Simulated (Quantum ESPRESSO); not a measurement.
# Bands of ZnSe along high-symmetry lines

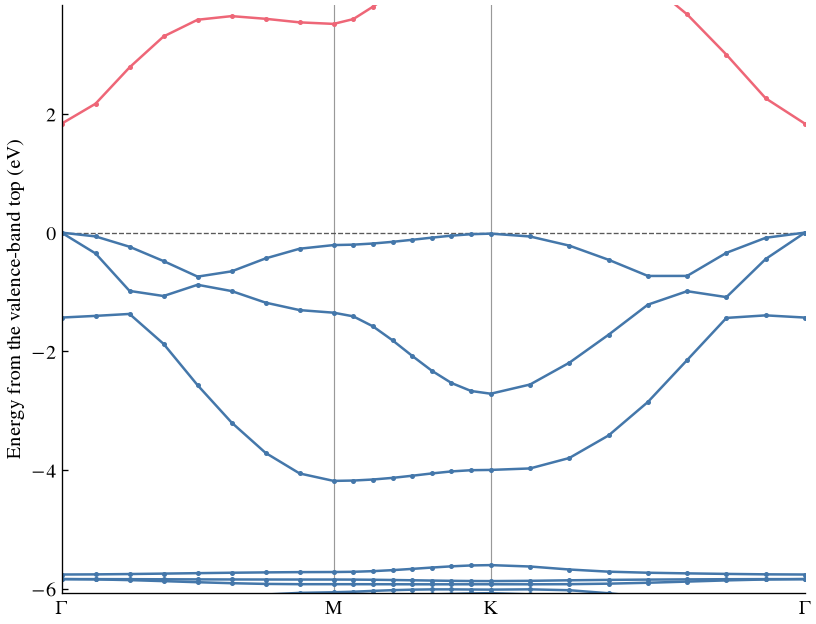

A single layer of ZnSe with a hexagonal cell, 0.2 Å from its lowest to its highest nuclei, with a = 4.085 Å in the plane. The plot shows bands taken from a PBE calculation by Quantum ESPRESSO (a plane-wave cutoff of 1415 eV). Dots are the computed points. Zero is the top of the valence band.

Both band edges lie at Γ on this path. The smallest gap on the path, 1.83 eV, is a vertical one to within 0.01 eV. The uppermost set of filled bands, three in number, spans 4.2 eV on these lines. PBE as a rule gives too small a gap, so the measured one is probably larger. The run leaves out spin–orbit coupling, which splits some of these bands by up to a few tenths of an eV.

| point | highest filled (eV) | lowest empty (eV) | difference (eV) |
| --- | --- | --- | --- |
| Γ | 0.00 | 1.83 | 1.83 |
| M | −0.21 | 3.52 | 3.73 |
| K | −0.02 | 4.29 | 4.31 |

Some of these levels lie outside the frame of the plot.

Wall times in the study that this comes from, which may hold more runs than are used here (Quantum ESPRESSO's pw.x, PBE, ZnSe, 2 atoms, cutoff 104 Ry), all on 4 MPI ranks of Arm Neoverse V1, shared host:

| run | k-mesh | wall time |
| --- | --- | --- |
| SCF | 9×9×1 | 56 s |
| bands at fixed density | – | 30 s |

Each time is that of one step. Some steps read the files of earlier runs, which need not all be listed here.

[This study's Quantum ESPRESSO runs used version 7.5.]
